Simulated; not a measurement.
# AlH3Cl (doublet): trial inputs and their diagnosis at distance Al1–H4 along a hydrogen transfer = 2.177 Å

2 inputs are run for AlH3Cl (doublet) as typed; the log has to tell whether the result can be used and what must change.

The runs use an electronic-structure code, Gaussian basis; the settings change from run to run.

13 further runs of the same task are left out: 9 for a known fault of the program, 1 for a mislabelled method, 1 that didn't finish, 2 set aside as unsound or not needed.

### 1 The system

The geometry derives from fragments relaxed apart (PBE0/def2-TZVP) and kept rigid, so it is no stationary point. A hydrogen atom is moved between rigid fragments.

5 atoms, charge 0, spin multiplicity 2.

Atoms are counted from 1 here; the program's logs count them from 0.

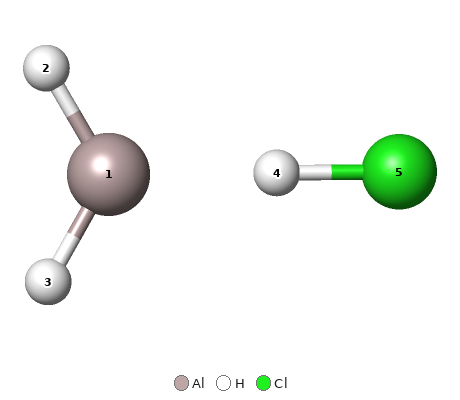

The geometry (aluminium light grey, hydrogen white, chlorine green); atoms are numbered from 1 in the order of the file.

### 2 Try 1

The input, in.yaml:

```yaml
crystal:
  periodic: [false, false, false]
  atoms:
    - {symbol: Al, position_ang: [-2.047187, 0.000000, 0.000000]}
    - {symbol: H, position_ang: [-2.840110, 1.373384, 0.000000]}
    - {symbol: H, position_ang: [-2.840110, -1.373384, 0.000000]}
    - {symbol: H, position_ang: [0.129813, 0.000000, 0.000000]}
    - {symbol: Cl, position_ang: [1.715813, 0.000000, 0.000000]}
basis:
  gaussian: {orbitals: "6-31G*"}
magnetization: {spin_polarized: false, initial_magnetization: 1}
correlation: {method: sc_nevpt2, electrons: all, active_space: {window: {electrons: 3, orbitals: 3}, states: [{multiplicity: 2, weights: [1, 1]}], root: 2}}
```

Launch:

```console
dft run in.yaml --threads 1 --pin off --events-out ev --progress --plain --max-ram 2393MiB
```

Standard output:

```text
Error: the active space averages no state 2, counted from zero
```

Run time: 0.03 s. Hardware: 1 thread of Arm Neoverse N1, shared host.

**Diagnosis.** The run was refused. The root asked for lies beyond the states averaged. To mend it, average more states or name a lower root.

### 3 Try 2

The input, in.yaml:

```yaml
crystal:
  periodic: [false, false, false]
  atoms:
    - {symbol: Al, position_ang: [-2.047187, 0.000000, 0.000000]}
    - {symbol: H, position_ang: [-2.840110, 1.373384, 0.000000]}
    - {symbol: H, position_ang: [-2.840110, -1.373384, 0.000000]}
    - {symbol: H, position_ang: [0.129813, 0.000000, 0.000000]}
    - {symbol: Cl, position_ang: [1.715813, 0.000000, 0.000000]}
basis:
  gaussian: {orbitals: STO-3G}
magnetization: {spin_polarized: false, initial_magnetization: 1}
correlation: {method: fic_mrcisd_q, electrons: outside_noble_gas, active_space: {window: {electrons: 3, orbitals: 3}, places: [1, 2]}}
scf: {lower_state_search: full}
```

Same command.

Standard output:

```text
Error: invalid value for `correlation.active_space`: name one of window, places and ras
```

It took 0.03 s on 1 thread of Arm Neoverse N1, shared host.

What is wrong: The run was refused. The active space is defined twice. Cure: keep one definition.

### 4 Summary

| try | level | ended | cause | time |
| --- | --- | --- | --- | --- |
| 1 | NEVPT2(3,3)/6-31G* | refused | the root asked for lies beyond the states averaged | 0.03 s |
| 2 | MRCISD+Q(3,3)/STO-3G | refused | the active space is defined twice | 0.03 s |

2 refused.
